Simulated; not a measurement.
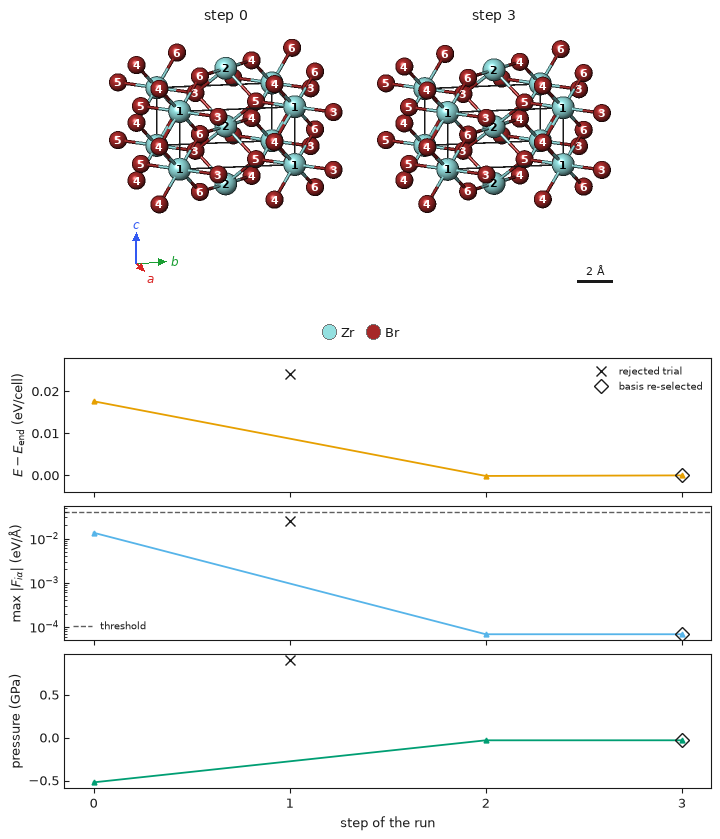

First and last geometry of a relaxation of a crystal of ZrBr$_{2}$ (built on the rutile_136 type) (coarse preliminary run), with the history of the run. Style: ball-and-stick. Shown: the cell of the calculation, slightly off an axis.

Case: rutile type (P4_2/mnm, No. 136).

Method: DFT PBE, scalar-relativistic, plane waves, PAW. Settings: plane-wave cutoff 420 eV; k-point mesh 4 × 4 × 6; occupations gaussian; smearing width 0.1 eV; no spin polarisation; cell and atoms relaxed; force threshold 0.04 eV/Å; at most 70 steps.

Question: Read the history and describe the run.

Answer: It converged. The largest moves relative to the cell, 0.012 Å, are those of Br3, Br4, Br5 and Br6. Br4 goes along [1 −1 0]. Zr stays in place. Cell: a = b 6.905 → 6.929 Å (+0.4 %), c 3.473 → 3.414 Å (−1.7 %). Volume −1.0 %. Among the contacts that change: Zr1–Zr1 3.473 → 3.414 Å. The space group stays P4_2/mnm (No. 136). Over 1 accepted move (3 points after the start) the energy falls by 17.6 meV per cell of the calculation. The largest force component goes from 0.014 to under 0.0001 eV/Å. Pressure: −0.52 GPa at the start and −0.03 GPa at the end. The line search rejected the trial step at point 1 of the run. At 1 point the geometry stayed and the basis and grid were re-selected for the new cell (energy shift of 0.1 meV per cell of the calculation at most each time).

The PBE cell relaxation behind this (6 atoms in its input) needed 35 s on one thread of Arm Neoverse V1, with a peak memory of 0.44 GiB. Command: `dft run input.yaml --threads 1 --pin off --max-ram 2560MiB --backend cpu --events-out ev --progress --plain --runs-dir out`. The host was shared with other jobs. The program was a development build.
